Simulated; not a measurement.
# Cl$_{2}$Ga$_{2}$H$_{6}$N$_{2}$: what the fields show

```xyz
12

Cl   -1.7637   -1.7792    1.6459
Ga    0.0438   -1.3716    0.5168
N     0.6865    0.4290    1.1091
Ga    0.2720    1.2850   -0.6520
Cl   -1.3839    2.6421   -0.2990
N    -0.5367   -0.4700   -1.1732
H     1.1538   -2.4494    0.3464
H     0.1115    0.8067    1.8554
H     1.6509    0.4805    1.4145
H     1.5119    1.7185   -1.4871
H    -1.5478   -0.4129   -1.2407
H    -0.1985   -0.8787   -2.0361
```

Geometry: PBE0-D4/def2-TZVP.

The calculation used an electronic-structure code, RKS PBE0-D4/def2-TZVPP.

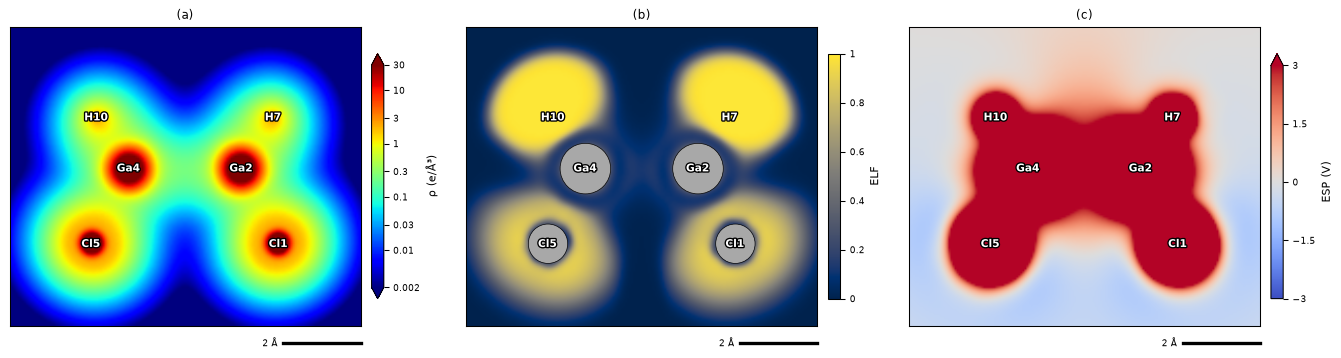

Figure 1. (a) electron density; (b) ELF; (c) molecular electrostatic potential on the plane of atoms Cl1, Ga2 and H7. Grey discs cover the atomic cores in the ELF map.

### What do the fields say about this system?

- Atoms in the plane: Cl, Ga and H.
- Ga–Cl (2.17 Å): ρ at the midpoint is about 0.7 e/Å³; the ELF peaks at about 0.85 in the valence shell of Cl, 0.8 Å from its nucleus, and is about 0.60 at the midpoint.
- Ga–H (1.56 Å): ρ at the midpoint is about 1 e/Å³; the ELF climbs to about 1 towards the hydrogen.
- The ELF also peaks beside Cl5 and Cl1, away from the bonds: lone-pair regions.
- In this plane, outside the dense part of the molecule, the potential is most negative (−0.9 V) near Cl1 and Cl5.

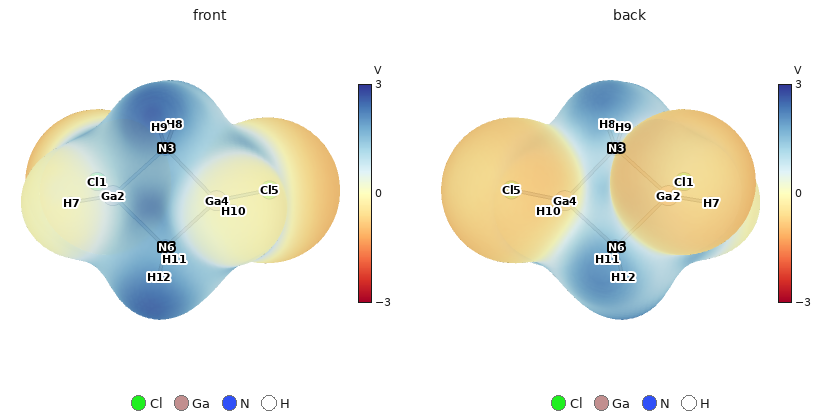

Figure 2. The electrostatic potential painted on the density surface at 0.002 e/bohr³, seen from the front and from behind; red is negative and blue positive.

### Where is the surface potential most negative and most positive?

The most negative region (about −0.9 V, or −21 kcal/mol for a unit charge) lies over Cl1 and Cl5, the most positive (about +2.5 V, or +58 kcal/mol for a unit charge) over H9 and H12.

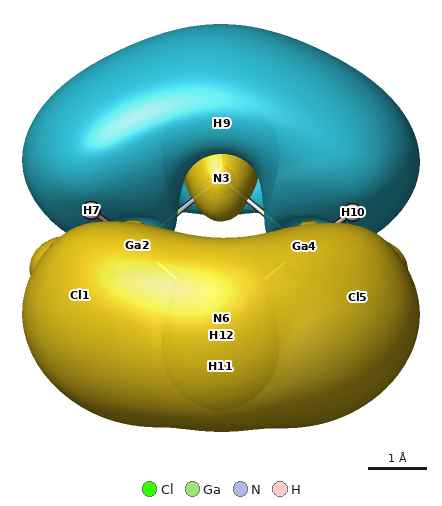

Figure 3. The LUMO at ±0.05 Å⁻³ᐟ² (yellow and cyan are the two phases), seen at a tilt.

### What is the character of this orbital?

Its weight (Hirshfeld) is mainly on Ga2 (about 25 %), Ga4 (about 25 %), H9 (about 5 %), H12 (about 5 %), N3 (about 5 %) and N6 (about 5 %). Its energy is −0.22 eV.

Run time: a run of the PBE0-D4/def2-TZVPP single point behind this (12 atoms in its input) took 10 s on 4 threads of Arm Neoverse V2. Launch command: `dft run in.yaml --threads 4 --pin off --events-out ev --progress --plain --max-ram 11315MiB`. The host was shared, so the time is rough. The program was a development build.
